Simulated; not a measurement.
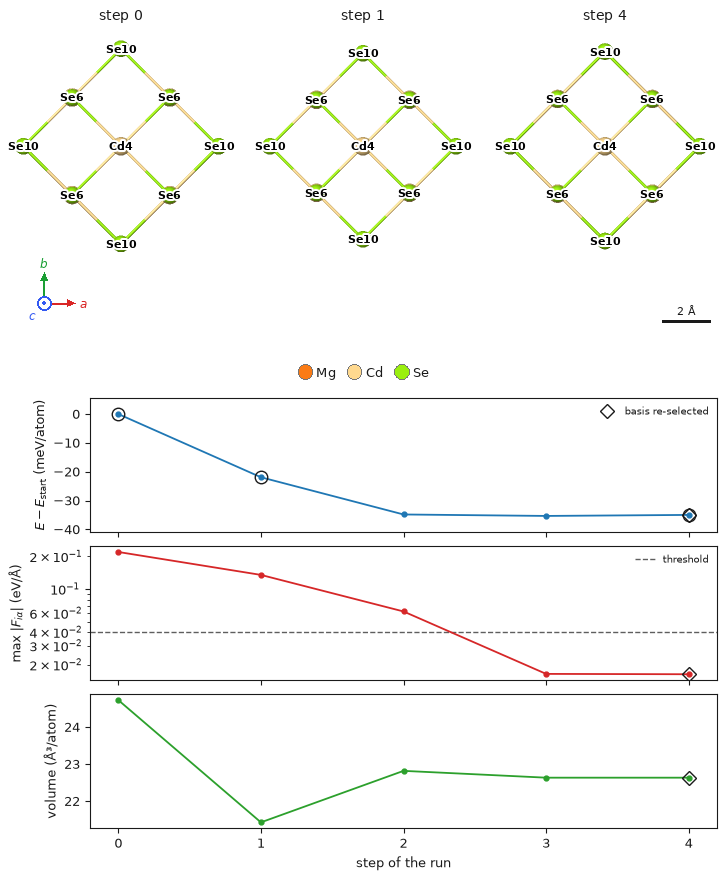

Frames of a relaxation of solid Mg₂Cd₃Se₅ (a generated structure, set up in I4/mmm) (coarse preliminary run), marked on the history of the run. The picture is a ball-and-stick view of the atoms within 4.2 Å of the atom that moves most (axes of the conventional cell (2 times the calculation's cell)), seen along the c axis. Lengths and directions refer to the drawn axes.

Method: DFT PBE, scalar-relativistic, plane waves, PAW. Set-up: plane-wave cutoff 420 eV; k-point mesh 6 × 6 × 6; occupations gaussian; smearing width 0.1 eV; no spin polarisation; cell and atoms relaxed; force threshold 0.04 eV/Å; at most 70 steps.

### Describe the path.

The largest moves relative to the cell, 0.083 Å, are those of Se atoms. By element the largest moves are Se 0.083 Å, Cd 0.052 Å, Mg 0.032 Å. Cell: a = b 4.120 → 3.998 Å (−3.0 %), c 29.134 → 28.315 Å (−2.8 %). Volume −8.5 %. Near-neighbour distances that change, for instance: Mg–Se 2.913 → 2.781 Å, Cd–Se 2.913 → 2.827 Å, Mg–Se 2.913 → 2.827 Å, Cd–Se 2.913 → 2.884 Å. The space group stays I4/mmm (No. 139). The energy falls by 35.0 meV per atom in 3 accepted moves (4 points after the start). The largest force component goes from 0.22 to 0.016 eV/Å. Pressure: −4.34 GPa at the start and −0.02 GPa at the end. The SCF was repeated once at an unchanged geometry on a basis and grid sized afresh for the cell, which shifted the energy by 0.4 meV per atom at most. Energy changes below include the shifts from bases selected anew. From step 0 to 1: Se atoms move most (0.08 Å), volume −13.3 %, energy −21.9 meV per atom. From step 1 to 4: Se atoms move most (0.02 Å), volume +5.6 %, energy −13.1 meV per atom.

The PBE cell relaxation behind this (10 atoms in its input) needed 1.7 min on 4 threads of Intel Xeon at 2.5 GHz (Skylake/Cascade Lake), with a peak memory of 1.1 GiB. The command was `dft run input.yaml --threads 4 --pin off --max-ram 8192MiB --backend cpu --events-out ev --progress --plain --runs-dir out`. The host was shared, and the program was a development build.
